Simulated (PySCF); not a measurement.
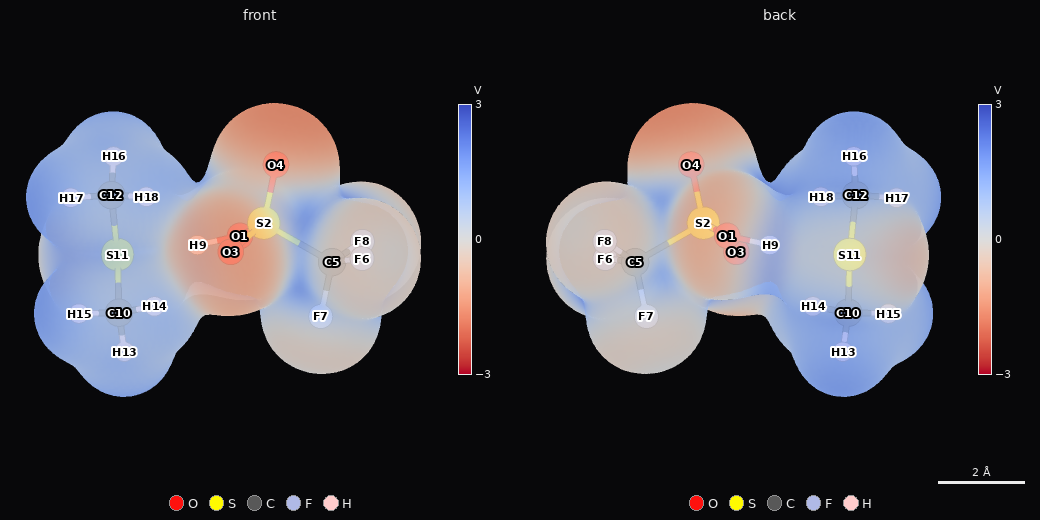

Figure. CHF₃O₃S···C₂H₆S. The electrostatic potential painted on the density surface at 0.004 e/bohr³, seen from the front and from behind; red is negative and blue positive.

Geometry: GFN2-xTB.

All numbers below come from PBE0-D3(BJ)/def2-SVP, SCF density, gas phase (PySCF 2.14.0).

Input file:

```
{"job": {"kind": "inter", "xc": "PBE0", "basis": "def2-SVP", "disp": "d3bj", "pairs": false}, "charge": 0, "multiplicity": 1, "parts": [{"atoms": "0-8", "charge": 0, "multiplicity": 1}, {"atoms": "9-17", "charge": 0, "multiplicity": 1}]}
O      1.955615    -0.257535    -0.124074
S      0.834550     0.687694    -0.622767
O      0.749711     0.639582    -2.047472
O      0.874466     1.953520     0.014259
C     -0.607281    -0.268034     0.052862
F     -1.747890     0.336054    -0.250147
F     -0.605558    -1.480218    -0.488448
F     -0.516245    -0.384182     1.367504
H      2.719727    -0.413799    -0.789291
C      3.023663    -0.988205    -3.526575
S      4.056011    -0.411328    -2.144122
C      3.929135     1.381978    -2.415890
H      2.978917    -2.070205    -3.461454
H      2.032338    -0.553777    -3.433580
H      3.492193    -0.691845    -4.460225
H      4.445463     1.868975    -1.595311
H      4.409426     1.630914    -3.357644
H      2.881087     1.667189    -2.426401
```

Run with:

```sh
OMP_NUM_THREADS=1 python cluster_run.py task.json out
```

### Describe the electrostatic potential map.

The most negative region (about −1.5 V, or −35 kcal/mol for a unit charge) lies over O4, the most positive (about +1.9 V, or +44 kcal/mol for a unit charge) over S2 and C12. O4 is a likely acceptor of a hydrogen bond.

### How polar is the complex by this calculation?

Its dipole moment is 3.54 D.

Time and hardware: the PySCF run behind this (18 atoms in its input) took 90 s on one thread of Arm Neoverse V2, with a peak memory of 0.59 GiB. The host was shared with other jobs, which can slow a run.
